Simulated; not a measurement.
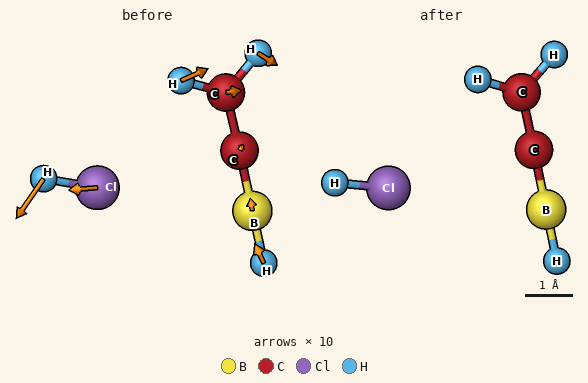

The structure of C$_{2}$H$_{4}$BCl before (left) and after (right) a relaxation, at one scale. The orange arrows give the displacements, 10 times their true length.

A ball-and-stick model, seen at a tilt.



Method: RKS PBE0-D4/def2-TZVP. (force threshold 0.005 eV/Å; at most 200 steps)

Q: Summarise the run.

A: The energy falls by 4.48 kJ/mol in 8 accepted moves (10 points after the start). The largest force component goes from 0.62 to 0.0021 eV/Å. The line search rejected the trial steps at points 2, 8 of the run, counted from 0. The forces were under the threshold at step 6 (counted from 0), but the run went on from there. The largest move after the best rigid fit is that of an H atom, 0.11 Å. By element the largest moves are H 0.11 Å, Cl 0.07 Å, C 0.04 Å, B 0.03 Å. Some distances before and after: B–H 1.192 → 1.172 Å, C–H 1.110 → 1.091 Å, Cl–H 1.299 → 1.280 Å, C–C 1.334 → 1.315 Å.

Limits of the set-up: the start holds two separate molecules, 3.0 Å apart at their closest, whose relative position is a soft coordinate.

The PBE0-D4/def2-TZVP run behind this (8 atoms in its input) needed 31 s (wall time) on 2 threads of Intel Xeon 6975P-C. The command was `dft run in.yaml --threads 2 --pin off --events-out ev --progress --plain --max-ram 4352MiB`. The host was shared, and the program was a development build.
